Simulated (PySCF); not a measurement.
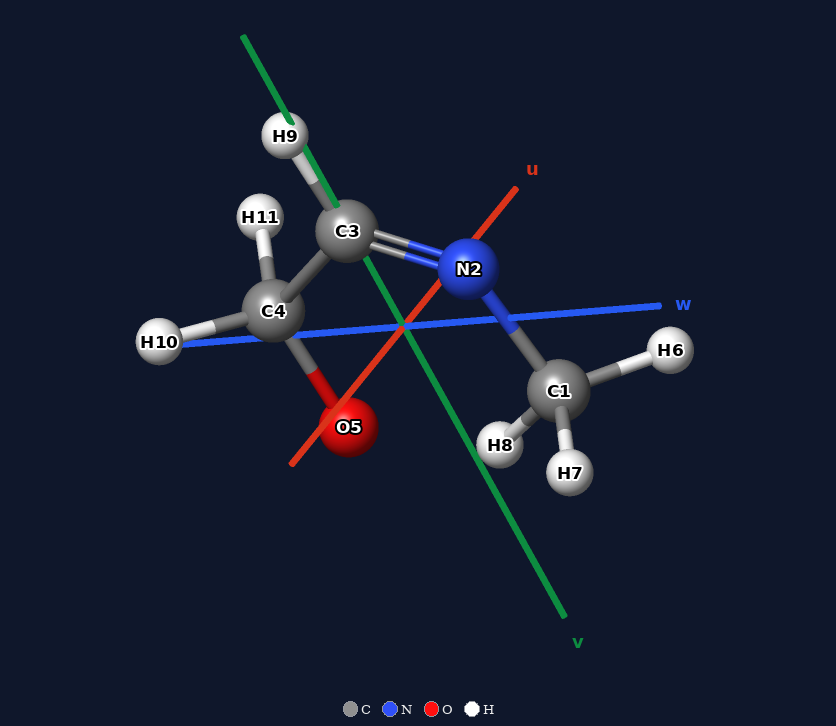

The lines u, v and w are the principal axes of the g tensor. State: neutral, doublet. The computed structure is the end point of a GFN2-xTB optimisation. No frequency run is at hand to confirm it as a minimum. Properties computed with UKS B3LYP, pcH-1 on C H N O, non-relativistic, mean-field spin-orbit, GIAO (PySCF 2.14.0).

> Along which axis does g lie farthest from the free-electron value?

Along v (nearly parallel to the C4–O5 bond): the shift is 14709 ppm.

Give the principal values and shifts.

```tsv
axis	g	shift (ppm)
u	2.00568	3366
v	2.01703	14709
w	2.00190	−420
```

Run time: the PySCF run behind this (11 atoms in its input) took 25 s of wall time on one thread of Arm Neoverse V1, with a peak memory of 0.64 GiB. The host was shared with other jobs.
